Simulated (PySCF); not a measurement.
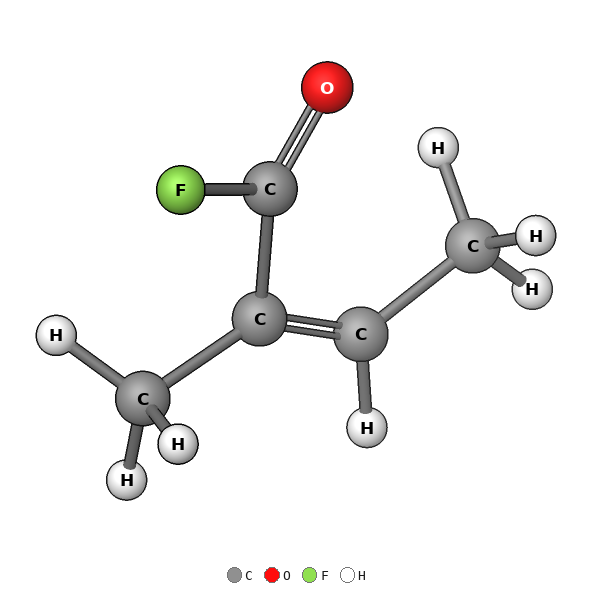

Geometry: a frame of a GFN2-xTB molecular-dynamics simulation, not a minimum. Method: PBE0/pcSseg-1, gas phase (PySCF 2.14.0).

### Give the HOMO–LUMO gap at this level.

6.77 eV.

### Give the dipole moment at this level.

3.55 D.

### Estimate the HOMO energy (Kohn–Sham orbital).

−8.17 eV.

Timing: the PBE0/pcSseg-1 NMR shielding run behind this (14 atoms in its input) took 41 s (wall time) on one thread (processor not recorded).
